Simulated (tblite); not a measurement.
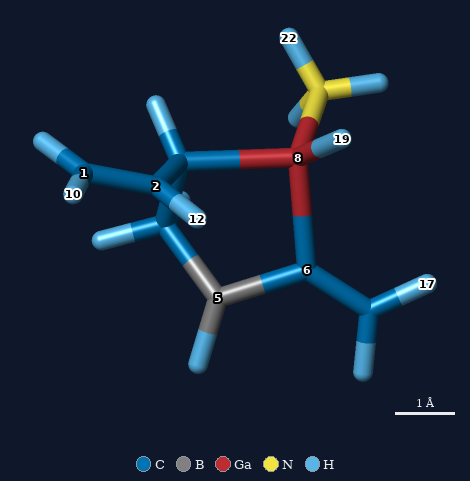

Figure 1. The starting structure (stick view, seen at a tilt; atoms are numbered from 1 in the order of the input). Sticks mark near contacts.

# C₆H₁₃BGaN: geometry relaxation (part 1 of 2)

The run: geometry relaxation of C₆H₁₃BGaN. Method and program: GFN2-xTB geometry optimisation, gas phase (tblite 0.8.0).

It belongs to a series of runs on one base structure; here: ring closed by a new C-C bond.

## Log
```
step      E/eV     max force
  0    -670.70693    3.158
  1    -671.09818    2.070
  2    -671.31895    1.129
  3    -671.46229    1.185
  4    -671.56931    0.917
  5    -671.62669    0.760
  6    -671.67648    0.472
  7    -671.71832    0.503
  8    -671.74763    0.320
  9    -671.76176    0.245
 10    -671.77269    0.254
 11    -671.78564    0.220
 12    -671.79874    0.270
 13    -671.81184    0.285
 14    -671.82475    0.268
 15    -671.83810    0.235
 16    -671.85100    0.256
 17    -671.86038    0.194
 18    -671.86565    0.154
 19    -671.86909    0.140
 20    -671.87233    0.119
 21    -671.87577    0.126
 22    -671.87935    0.120
 23    -671.88308    0.137
 24    -671.88703    0.157
 25    -671.89140    0.144
 26    -671.89602    0.149
 27    -671.90046    0.139
 28    -671.90481    0.190
 29    -671.90952    0.176
 30    -671.91439    0.169
 31    -671.91919    0.168
 32    -671.92448    0.203
 33    -671.93115    0.243
 34    -671.93866    0.226
 35    -671.94430    0.126
 36    -671.94740    0.120
 37    -671.94975    0.157
 38    -671.95268    0.209
 39    -671.95574    0.155
 40    -671.95918    0.091
 41    -671.96049    0.097
 42    -671.96373    0.126
 43    -671.96627    0.132
 44    -671.96875    0.106
 45    -671.97078    0.098
 46    -671.97302    0.117
 47    -671.97572    0.158
 48    -671.97906    0.154
 49    -671.98307    0.159
 50    -671.98664    0.115
 51    -671.98865    0.095
 52    -671.98984    0.094
 53    -671.99118    0.090
 54    -671.99266    0.091
 55    -671.99396    0.061
 56    -671.99485    0.064
 57    -671.99574    0.070
 58    -671.99699    0.082
 59    -671.99867    0.094
 60    -672.00037    0.078
 61    -672.00168    0.088
 62    -672.00268    0.088
 63    -672.00368    0.075
 64    -672.00471    0.087
 65    -672.00569    0.070
 66    -672.00655    0.064
 67    -672.00742    0.075
 68    -672.00851    0.083
 69    -672.00991    0.100
 70    -672.01141    0.074
 71    -672.01255    0.063
 72    -672.01317    0.052
 73    -672.01362    0.052
 74    -672.01414    0.070
 75    -672.01480    0.065
 76    -672.01549    0.063
 77    -672.01603    0.055
 78    -672.01639    0.059
 79    -672.01670    0.069
 80    -672.01705    0.043
 81    -672.01746    0.048
 82    -672.01783    0.039
 83    -672.01813    0.043
 84    -672.01839    0.044
 85    -672.01868    0.049
 86    -672.01902    0.052
 87    -672.01939    0.039
 88    -672.01969    0.043
 89    -672.01992    0.033
 90    -672.02016    0.042
 91    -672.02052    0.044
 92    -672.02104    0.046
 93    -672.02164    0.058
 94    -672.02216    0.049
 95    -672.02260    0.048
 96    -672.02307    0.043
 97    -672.02357    0.039
 98    -672.02399    0.045
 99    -672.02425    0.045
100    -672.02447    0.038
101    -672.02476    0.037
102    -672.02519    0.036
103    -672.02556    0.041
104    -672.02586    0.042
105    -672.02605    0.032
106    -672.02621    0.030
107    -672.02635    0.044
108    -672.02649    0.036
109    -672.02665    0.029
110    -672.02682    0.030
111    -672.02693    0.017
112    -672.02699    0.019
113    -672.02704    0.015
114    -672.02709    0.016
115    -672.02713    0.013
116    -672.02718    0.013
117    -672.02723    0.018
118    -672.02729    0.022
119    -672.02737    0.025
120    -672.02747    0.026
121    -672.02757    0.022
122    -672.02767    0.021
123    -672.02776    0.026
124    -672.02788    0.028
125    -672.02801    0.024
126    -672.02814    0.026
127    -672.02824    0.020
128    -672.02832    0.022
129    -672.02840    0.020
130    -672.02849    0.021
131    -672.02857    0.018
132    -672.02862    0.018
133    -672.02868    0.021
134    -672.02877    0.027
135    -672.02889    0.031
136    -672.02902    0.028
137    -672.02912    0.026
138    -672.02917    0.018
139    -672.02921    0.013
140    -672.02923    0.011
141    -672.02925    0.010
142    -672.02927    0.009
```

## Trajectory as extended XYZ (Å, eV, eV/Å), 10 of the 143 frames kept, from step=0 to step=142
```
22
Properties=species:S:1:pos:R:3:forces:R:3 step=0 energy=-670.70693
C     3.3675   -0.3640   -0.0159   -1.5880  -0.6620  -0.8570
C     2.0689   -0.4527   -0.3687    2.2900  -0.6100   0.1140
C     1.0551    0.4884    0.0783   -1.2920   1.1890  -0.9020
C     0.4013    0.0467    1.3782    0.1610  -0.9040   0.8590
B    -0.3991   -1.3130    1.0908   -1.7050   0.3610   0.8240
C    -1.4730   -1.0247   -0.0551    2.6220   1.0760   0.3530
C    -2.6253   -1.5923   -0.2630   -1.6180  -1.3860   0.3140
Ga   -0.5889    0.4515   -1.0975    1.1900  -2.4490  -0.8780
N    -1.4903    2.0818   -0.8436   -0.8710   2.7430   1.2990
H     4.0281   -1.1353   -0.3994    0.2720   0.5020   0.3670
H     3.6804    0.4446    0.6114    0.4270  -0.0170   0.0380
H     1.7838   -1.3057   -1.0032   -0.2270   0.2490   0.2610
H     1.4222    1.5151    0.1338    0.8740   0.1620   0.6640
H     1.1438   -0.0898    2.1850   -0.1540   0.3500  -0.1060
H    -0.3227    0.8303    1.6887    0.2160  -0.3100   0.1000
H    -0.5431   -2.1656    1.9283    0.4340   0.2070  -0.6660
H    -3.2706   -1.2945   -1.0853   -0.1870  -0.2070   0.2020
H    -2.9462   -2.3923    0.4186   -0.3560   0.1310  -0.4530
H    -0.2972    0.0498   -2.5929   -0.2400   0.3850  -0.3180
H    -2.3292    2.1934   -1.4324    0.3430   0.2340   0.1520
H    -1.8298    2.1242    0.1632    0.3350  -0.1590  -1.1600
H    -0.8462    2.9234   -0.9208   -0.9270  -0.8860  -0.2060
22
Properties=species:S:1:pos:R:3:forces:R:3 step=16 energy=-671.85100
C     3.4076   -0.3823   -0.0309    0.1660   0.0830  -0.0190
C     2.1202   -0.4847   -0.2999   -0.0890  -0.0330  -0.0740
C     1.0781    0.5018    0.1134   -0.0290   0.0350  -0.2200
C     0.3927    0.0204    1.4184   -0.1470  -0.1210   0.1710
B    -0.5290   -1.2446    1.1683   -0.0810  -0.1150   0.0210
C    -1.4464   -1.1102   -0.0815   -0.0740  -0.0050   0.1760
C    -2.6557   -1.6647   -0.2343    0.1290   0.0140  -0.0480
Ga   -0.4694    0.2555   -1.2495    0.0730   0.0520   0.0300
N    -1.5907    2.2093   -0.8870    0.0270  -0.1170  -0.0200
H     4.1308   -1.1014   -0.3756    0.0340  -0.0490   0.0230
H     3.7958    0.4488    0.5364    0.0310   0.0370  -0.0130
H     1.7596   -1.3450   -0.8660   -0.0490  -0.1290   0.0660
H     1.5790    1.4461    0.3508    0.0570   0.1480  -0.0970
H     1.1487   -0.1286    2.1902    0.1260  -0.0770   0.0850
H    -0.2269    0.8499    1.7793   -0.1350   0.0630   0.0120
H    -0.4627   -2.1984    1.8536   -0.0180   0.0070  -0.0890
H    -3.2558   -1.5288   -1.1260   -0.0100   0.0260  -0.0780
H    -3.1162   -2.2943    0.5218    0.0430   0.0530   0.0460
H    -0.4392    0.2612   -2.8454   -0.0250   0.0900   0.0580
H    -2.4304    2.3745   -1.4421    0.1470   0.0370   0.0830
H    -1.8549    2.1419    0.0951   -0.0230   0.0640  -0.0740
H    -0.9456    2.9930   -0.9906   -0.1530  -0.0620  -0.0350
22
Properties=species:S:1:pos:R:3:forces:R:3 step=32 energy=-671.92448
C     3.4403   -0.3640   -0.0668    0.0110   0.0440  -0.1130
C     2.1373   -0.5376   -0.2242    0.0160  -0.0150   0.0670
C     1.0926    0.4705    0.1326    0.0390  -0.0330  -0.0860
C     0.4054   -0.0007    1.4548   -0.1020  -0.0050  -0.0570
B    -0.5299   -1.2573    1.1721    0.0380  -0.0650  -0.0080
C    -1.4634   -1.0845   -0.0545    0.0060  -0.0990   0.1360
C    -2.6616   -1.6414   -0.2563    0.0210   0.0830  -0.0480
Ga   -0.4716    0.2723   -1.2234    0.1520  -0.0470   0.1260
N    -1.6067    2.1740   -0.8778   -0.0250   0.0420   0.0150
H     4.1600   -1.1224   -0.3335   -0.0190   0.0220   0.0220
H     3.8476    0.5647    0.3097   -0.0450  -0.0620  -0.0460
H     1.7577   -1.5022   -0.5779    0.0260   0.1030   0.0810
H     1.5837    1.4390    0.3133    0.0120  -0.0610   0.0030
H     1.1770   -0.1452    2.2210   -0.1210  -0.0580  -0.0480
H    -0.2285    0.8260    1.8017   -0.0060   0.0590   0.0320
H    -0.4297   -2.2778    1.7483    0.0370   0.0690  -0.0010
H    -3.1936   -1.5290   -1.1938   -0.0980   0.0130  -0.0270
H    -3.1834   -2.2213    0.5020    0.0840   0.0270  -0.0460
H    -0.5328    0.4928   -2.7967   -0.0080  -0.0310  -0.0280
H    -2.4183    2.2805   -1.4829    0.0010  -0.0310   0.0180
H    -1.9164    2.2301    0.0897   -0.0100   0.0350  -0.0060
H    -0.9762    2.9528   -1.0589   -0.0120   0.0100   0.0120
22
Properties=species:S:1:pos:R:3:forces:R:3 step=47 energy=-671.97572
C     3.4832   -0.3478   -0.1613    0.0070   0.0020  -0.0300
C     2.1819   -0.5873   -0.0958    0.0390  -0.0220  -0.0270
C     1.1323    0.4259    0.1905    0.0520  -0.0190   0.0310
C     0.3579   -0.0107    1.4761    0.0130   0.0660  -0.0260
B    -0.5173   -1.2973    1.1420   -0.0150   0.0180   0.0690
C    -1.4563   -1.1141   -0.0584    0.0350   0.0630  -0.0950
C    -2.6776   -1.5871   -0.3063   -0.0590   0.0730   0.0230
Ga   -0.4131    0.2583   -1.1901   -0.0270  -0.0600   0.0660
N    -1.6206    2.1734   -0.8190    0.0050  -0.0110  -0.0270
H     4.2154   -1.1128   -0.3648   -0.0800  -0.0360  -0.0260
H     3.8809    0.6441   -0.0207   -0.0100   0.0710   0.0070
H     1.8055   -1.6033   -0.2154    0.0400  -0.0080   0.0090
H     1.6118    1.4034    0.3372   -0.0060   0.0010   0.0790
H     1.0668   -0.1607    2.2986   -0.0140   0.0440  -0.0770
H    -0.2874    0.8269    1.7695   -0.0470   0.0270  -0.0110
H    -0.3213   -2.3211    1.6693    0.0260  -0.1540   0.0260
H    -3.1987   -1.4101   -1.2411    0.0080  -0.0040  -0.0540
H    -3.2430   -2.1533    0.4268   -0.0050  -0.0170   0.0270
H    -0.5813    0.5433   -2.7667    0.0240  -0.0130   0.0340
H    -2.3963    2.1226   -1.4751   -0.0460  -0.0180   0.0150
H    -1.9962    2.3705    0.1063    0.0370  -0.0350  -0.0340
H    -1.0371    2.9567   -1.1033    0.0230   0.0350   0.0190
22
Properties=species:S:1:pos:R:3:forces:R:3 step=63 energy=-672.00368
C     3.4924   -0.3209   -0.2539   -0.0280  -0.0270   0.0140
C     2.2150   -0.5940   -0.0288   -0.0520   0.0010   0.0080
C     1.1582    0.4050    0.2671   -0.0230   0.0060   0.0650
C     0.3072   -0.0146    1.5082   -0.0030   0.0000  -0.0080
B    -0.5074   -1.3376    1.1454    0.0010   0.0050   0.0190
C    -1.4615   -1.1216   -0.0303    0.0160   0.0150  -0.0110
C    -2.7040   -1.5068   -0.3138   -0.0260  -0.0060  -0.0240
Ga   -0.3659    0.2336   -1.1390    0.0150  -0.0030  -0.0420
N    -1.6017    2.1480   -0.8372    0.0340  -0.0390   0.0070
H     4.2111   -1.0910   -0.4812   -0.0040   0.0190  -0.0280
H     3.8672    0.6899   -0.2254    0.0150   0.0180   0.0100
H     1.8669   -1.6250   -0.0541    0.0320  -0.0140   0.0080
H     1.6265    1.3823    0.4480   -0.0150   0.0100  -0.0300
H     0.9543   -0.0987    2.3869   -0.0110   0.0110  -0.0390
H    -0.3950    0.8111    1.6981    0.0310   0.0000   0.0680
H    -0.2337   -2.3897    1.5847    0.0260  -0.0260  -0.0040
H    -3.1741   -1.2948   -1.2693   -0.0200   0.0160  -0.0310
H    -3.3264   -2.0585    0.3848    0.0230   0.0380   0.0280
H    -0.5075    0.4762   -2.7202    0.0190  -0.0170  -0.0130
H    -2.4120    2.0475   -1.4431   -0.0470  -0.0170   0.0020
H    -1.9288    2.3055    0.1123   -0.0170   0.0020   0.0090
H    -1.0913    2.9737   -1.1407    0.0330   0.0100  -0.0060
22
Properties=species:S:1:pos:R:3:forces:R:3 step=79 energy=-672.01670
C     3.4533   -0.2855   -0.2986    0.0670  -0.0040   0.0180
C     2.1964   -0.5770    0.0021   -0.0380   0.0200   0.0100
C     1.1392    0.4157    0.3170   -0.0040   0.0030   0.0100
C     0.2847   -0.0188    1.5456    0.0050  -0.0040   0.0010
B    -0.5015   -1.3471    1.1364   -0.0170   0.0060   0.0020
C    -1.4580   -1.1242   -0.0285    0.0160   0.0070  -0.0160
C    -2.7199   -1.4271   -0.3200   -0.0170   0.0030  -0.0100
Ga   -0.3197    0.1932   -1.1450   -0.0160   0.0100   0.0260
N    -1.5847    2.0761   -0.8548    0.0110  -0.0160   0.0020
H     4.1683   -1.0435   -0.5710    0.0200  -0.0090   0.0080
H     3.8169    0.7300   -0.2874   -0.0040   0.0170  -0.0270
H     1.8671   -1.6143    0.0116    0.0150   0.0030  -0.0240
H     1.5997    1.3971    0.4942    0.0070  -0.0040   0.0000
H     0.9311   -0.1227    2.4213    0.0220  -0.0070  -0.0020
H    -0.4126    0.8024    1.7639   -0.0080  -0.0110   0.0110
H    -0.1663   -2.4088    1.5059   -0.0070  -0.0230   0.0180
H    -3.1637   -1.2038   -1.2867   -0.0190  -0.0040   0.0030
H    -3.3799   -1.9210    0.3868   -0.0110   0.0210  -0.0040
H    -0.3856    0.3925   -2.7323   -0.0010  -0.0030  -0.0040
H    -2.4336    1.9840   -1.4077   -0.0110  -0.0050   0.0020
H    -1.8516    2.2153    0.1169   -0.0100  -0.0050  -0.0080
H    -1.0900    2.9069   -1.1713    0.0010   0.0040  -0.0150
```

The GFN2-xTB geometry optimisation behind this (22 atoms in its input) took 1.4 s on one thread of Arm Neoverse V1, with a peak memory of 0.18 GiB. The host was shared with other jobs.
